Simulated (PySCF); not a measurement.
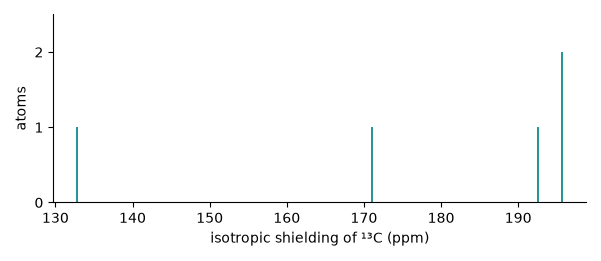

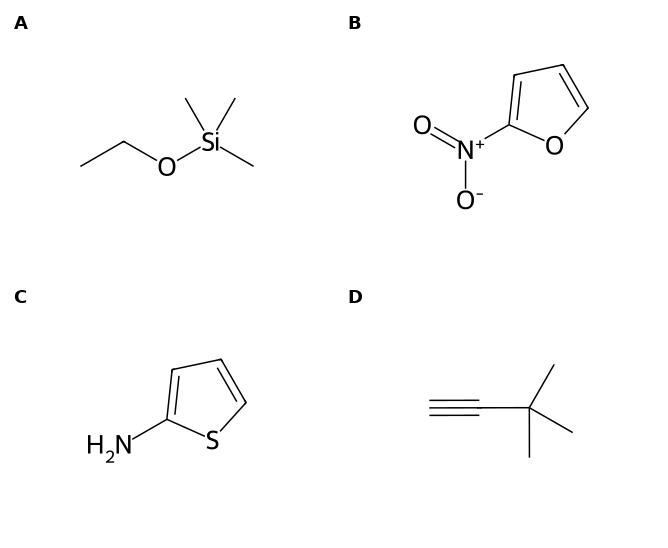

The sticks are computed shieldings of one of the molecules, for one fixed geometry (PBE0-D3(BJ)/def2-SVP) without averaging over rotations. Low shielding means a high chemical shift. Method: GIAO PBE0/pcSseg-0 NMR shielding, non-relativistic, gas phase (PySCF 2.14.0).

Match the spectrum to a structure.

Answer. A, `CCO[Si](C)(C)C`. Its 5 C atoms give lines at 132.9, 171.1, 192.6, 195.7 (2 atoms) ppm.

Run times: 4 timed runs behind this (PBE0/pcSseg-0 NMR shielding) took 4.8 to 11 s of wall time each, on one thread of Intel Xeon 6975P-C or Intel Xeon Platinum 8488C (where recorded). Some shared hosts.
